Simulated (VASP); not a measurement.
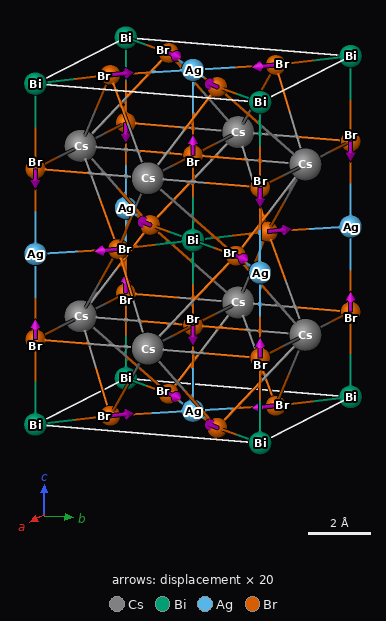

A relaxation of a crystal of Cs2AgBiBr6 (a generated structure, set up in I4/m). The starting structure is drawn; purple arrows show the displacements (the part carried along by the change of the cell is left out), magnified 20 times.

Style: ball-and-stick. Shown: the conventional cell (2 times the calculation's cell), slightly off an axis. Lengths and directions refer to the drawn axes.

The run lets cell and atoms move.

Computed with Kohn-Sham DFT of a periodic cell, PBEsol, VASP PAW PBE potentials, recommended (VASP).

The input:
```
PREC = Accurate
ENCUT = 600
EDIFF = 1E-6
ISMEAR = 0
SIGMA = 0.03
LREAL = False
LASPH = True
NELM = 80
ALGO = Normal
ISIF = 3
LWAVE = False
LCHARG = False
GGA = PS
IBRION = 2
NSW = 90
EDIFFG = -0.01
KPAR = 4
```

Run as
```bash
cat potpaw_PBE.64/Cs_sv/POTCAR potpaw_PBE.64/Bi_d/POTCAR potpaw_PBE.64/Ag/POTCAR potpaw_PBE.64/Br/POTCAR > POTCAR
mpirun -np 4 vasp_std > vasp.out
```

Q: Describe the change and its energy.

A: The largest moves relative to the cell, 0.046 Å, are those of Br atoms. Cs and Bi and Ag stay in place. The drawn cell changes as follows: a = b 7.879 → 7.865 Å (−0.2 %), c 11.324 → 11.275 Å (−0.4 %); the volume changes by −0.8 %. Some distances before and after: Ag–Br 2.803 → 2.753 Å, Ag–Br 2.836 → 2.787 Å, Bi–Br 2.807 → 2.848 Å, Bi–Br 2.826 → 2.850 Å. The space group stays I4/m (No. 87). After 7 geometry steps the energy has fallen by 4.4 meV per atom. The largest force component goes from 0.28 to 0.0026 eV/Å. Pressure: 0.13 GPa at the start and −0.01 GPa at the end.

The PBEsol cell relaxation behind this (10 atoms in its input) took 14 min (wall time) on 4 MPI ranks of Intel Xeon 6975P-C (Granite Rapids). The host was shared, so the time is rough.
